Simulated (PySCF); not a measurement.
The calculation's input:

```
{"job": {"kind": "nmr", "xc": "PBE0", "basis": "pcSseg-1"}, "charge": 0, "multiplicity": 1}
C      3.809303     0.451556     0.271876
C      2.302938     0.639611     0.388382
C      1.535197    -0.475141    -0.312173
O      0.157275    -0.225330    -0.181791
C     -0.677784    -1.161094    -0.839776
Si    -2.421803    -0.425765    -0.543529
C     -3.096234    -1.152513     1.085257
Si    -2.013825     1.849575    -0.421101
H      4.114649     0.438163    -0.772395
H      4.115585    -0.486120     0.731084
H      4.330132     1.264603     0.771420
H      2.005905     0.656807     1.438259
H      2.005319     1.590999    -0.055753
H      1.784020    -1.453221     0.132516
H      1.808654    -0.515043    -1.379957
H     -0.414501    -1.217398    -1.904821
H     -0.528734    -2.164163    -0.419659
H     -3.294143    -0.934242    -1.624869
H     -2.411015    -0.956602     1.905972
H     -3.241898    -2.228452     1.028078
H     -4.052511    -0.705924     1.341806
H     -1.196845     2.351790    -1.529809
H     -1.359895     2.266375     0.821338
H     -3.271524     2.611292    -0.482873
```

Launched as:

```sh
OMP_NUM_THREADS=1 python probes_run.py task.json out
```

Geometry: GFN2-xTB.

The calculation used PBE0/pcSseg-1, SCF density, gas phase, non-relativistic in PySCF 2.14.0.

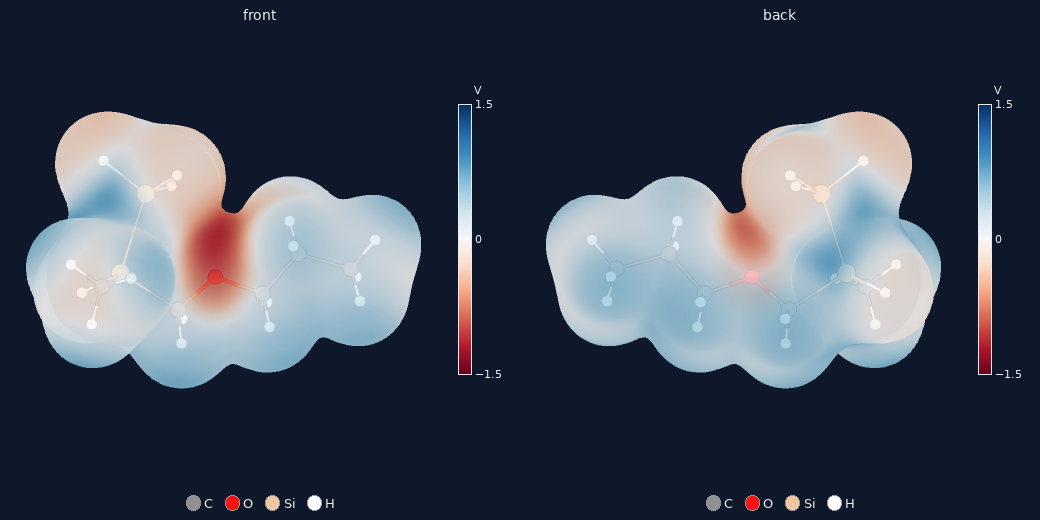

C5H16OSi2. The molecular electrostatic potential painted on the density surface at 0.002 e/bohr³, seen from the front and from behind; red is negative and blue positive.

> Describe the electrostatic potential map.

The most negative region (about −1.1 V) lies over O4, the most positive (about +0.8 V) over Si6 and Si8. O4 is a likely acceptor of a hydrogen bond.

> How polar is the molecule by this calculation?

Its dipole moment is 1.75 D.

The PBE0/pcSseg-1 NMR shielding run behind this (24 atoms in its input) took 1.8 min of wall time on one thread of Arm Neoverse N1, with a peak memory of 1.1 GiB. The host was shared with other jobs.
